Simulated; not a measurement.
# Infrared lines of Na₃P

Na₃P (space group Pm3̄m, No. 221); a = 5.462 Å. Zone-centre modes computed with PBEsol by linear response (a plane-wave cutoff of 420 eV and 6 × 6 × 6 k-points), at the computed lattice constants. Each line is drawn with a width of 10 cm⁻¹, chosen for the plot; the lines are those of transverse modes, and the longitudinal ones of polar modes lie higher.

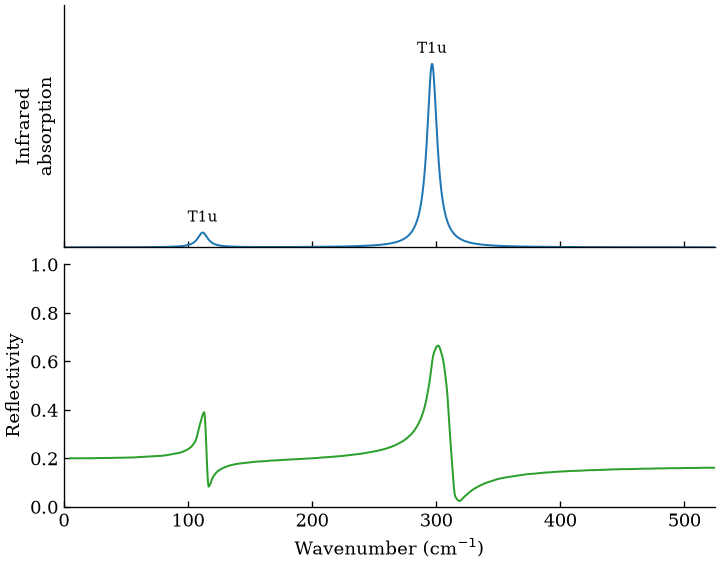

The primitive cell has four atoms, so there are 9 optical modes at the zone centre; they fall on three frequencies. The strongest infrared line is the T1u one at 296.7 cm⁻¹. The vibrations raise the dielectric constant from 5.81 (electrons alone) to 6.85. The reflectivity treats each mode as an oscillator whose damping is assumed to be 2 % of its frequency.

| frequency (cm⁻¹) | modes | symmetry | infrared (strongest = 100) |
| --- | --- | --- | --- |
| 71.6 | 3 | T2u | 0 |
| 111.8 | 3 | T1u | 8.0 |
| 296.7 | 3 | T1u | 100 |

This is a hypothetical crystal: its structure was drawn up for calculations, not measured.

Measured cost: 36 s on 4 threads of Arm Neoverse V2, shared host (DFPT phonons, PBEsol, Na3P, 4 atoms, k-mesh 6×6×6, cutoff 420 eV).
